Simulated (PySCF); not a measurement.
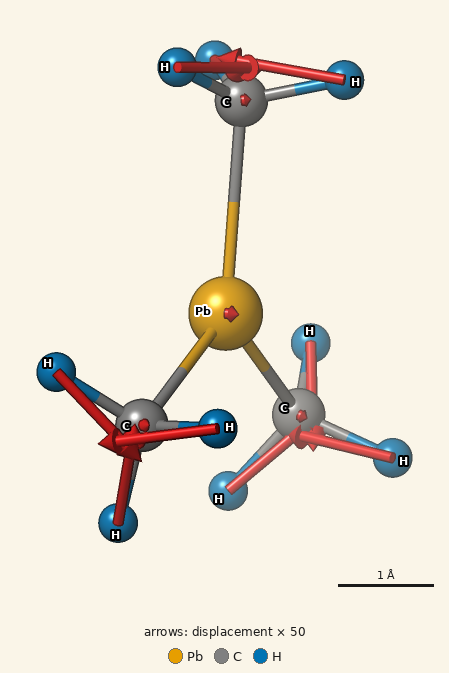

A relaxation of C3H9Pb (charge +1). The starting structure is drawn; red arrows show the displacements, magnified 50 times. The two geometries are superimposed by the best rigid fit.

A ball-and-stick model, seen from a free direction.

The start is a saddle point found before, displaced along its imaginary mode.

Level of theory: RKS B3LYP, Pb def2-SVP with ECP60, C def2-SVP, H def2-SVP; non-relativistic Hamiltonian with scalar-relativistic core potentials; density fitting in PySCF. Settings: symmetry kept (C3).

Question: Which element moves most?

Answer: Hydrogen: up to 0.028 Å, against 0.003 Å for lead.

Question: What happened in the run?

Answer: The largest moves after the best rigid fit, 0.028 Å, are those of H atoms. By element the largest moves are H 0.028 Å, Pb 0.003 Å, C 0.002 Å. Near-neighbour distances that change, for instance: C–H 1.129 → 1.101 Å. The energy falls by 9.79 kJ/mol in 3 geometry steps. The largest force component goes from 0.85 to 0.0069 eV/Å.

Time and hardware: the PySCF run behind this (13 atoms in its input) took 15 s of wall time on 2 threads of Intel Xeon 6975P-C (Granite Rapids). The host was shared, so the time is rough.
